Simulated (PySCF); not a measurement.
## Electronic structure of InAt in real space

```yaml
atoms:
  - { symbol: In, position_ang: [0.0000, 0.0000, -1.8627] }
  - { symbol: At, position_ang: [0.0000, 0.0000, 1.0193] }
```

Core potentials replace the inner electrons of In and At.

Computed with PySCF, PBE0/cc-pVDZ(-PP), non-relativistic Hamiltonian with scalar-relativistic core potentials where named, at a bond length of 2.882 Å.

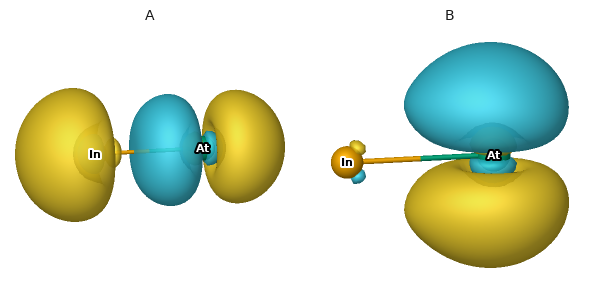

Figure 1. Two frontier orbitals, each drawn at the value that holds 80 % of its norm (yellow and cyan are the two phases), in no order; of a degenerate pair one member is drawn.

> Name the orbitals and rank them from lowest to highest energy.

Orbital B: π, occupied, −6.76 eV; mainly on At (95 %).
Orbital A: σ, occupied, −6.62 eV; shared between the atoms (In 45 %, At 55 %).

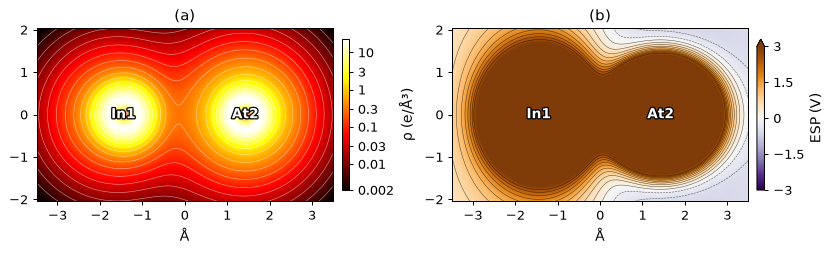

Figure 2. (a) electron density; (b) electrostatic potential on a plane that holds the molecular axis.

> Interpret the plot.

Atoms in the plane: In and At. In–At (2.88 Å): ρ is about 0.34 e/Å³ halfway. In this plane, outside the dense part of the molecule, the potential is most negative (−0.6 V) near At2.

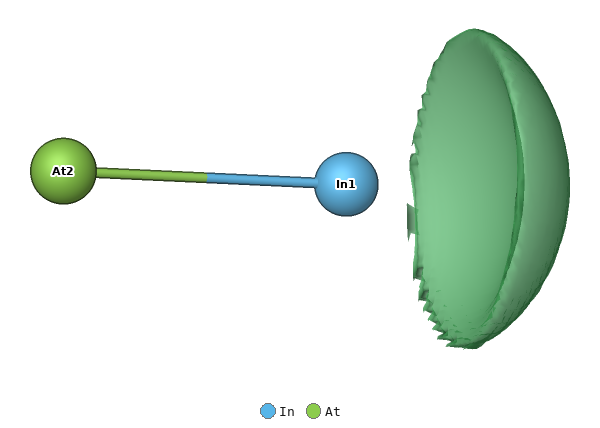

Figure 3. Isosurface of the electron localisation function at 0.85 (green), seen from one side. Only the valence region is drawn (cores and ρ < 0.01 e/Å³ removed).

> Describe the localisation domains.

The surface consists of one lobe on In, pointing away from the bonds (lone pairs). Profiles from the grid: In–At (2.88 Å): the ELF peaks at about 0.60 in the valence shell of At, 1.3 Å from its nucleus, and drops to about 0.15 between the two atoms.

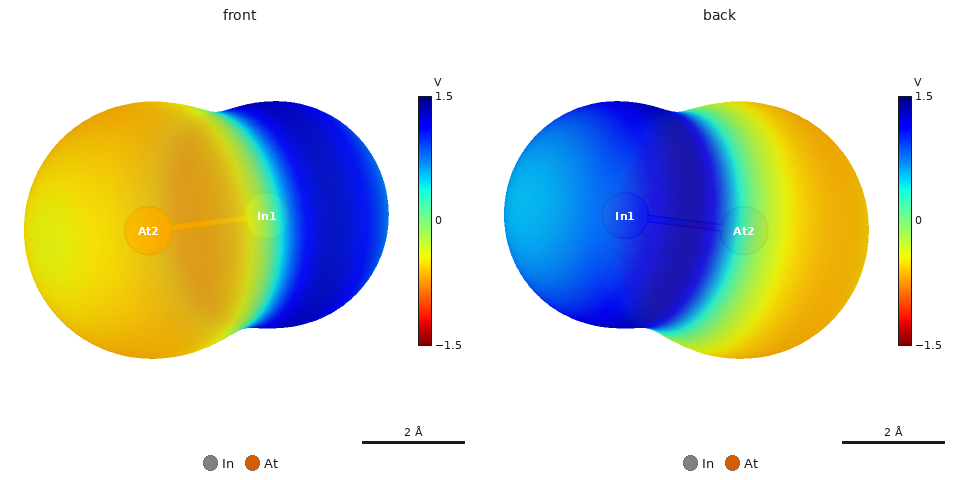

Figure 4. The electrostatic potential painted on the density surface at 0.001 e/bohr³, seen from the front and from behind; the colour scale runs from red (negative) to blue (positive).

> Where is the surface potential most negative and most positive?

The most negative region (about −0.7 V, or −16 kcal/mol for a unit charge) lies over At2, the most positive (about +1.3 V, or +30 kcal/mol for a unit charge) over In1.
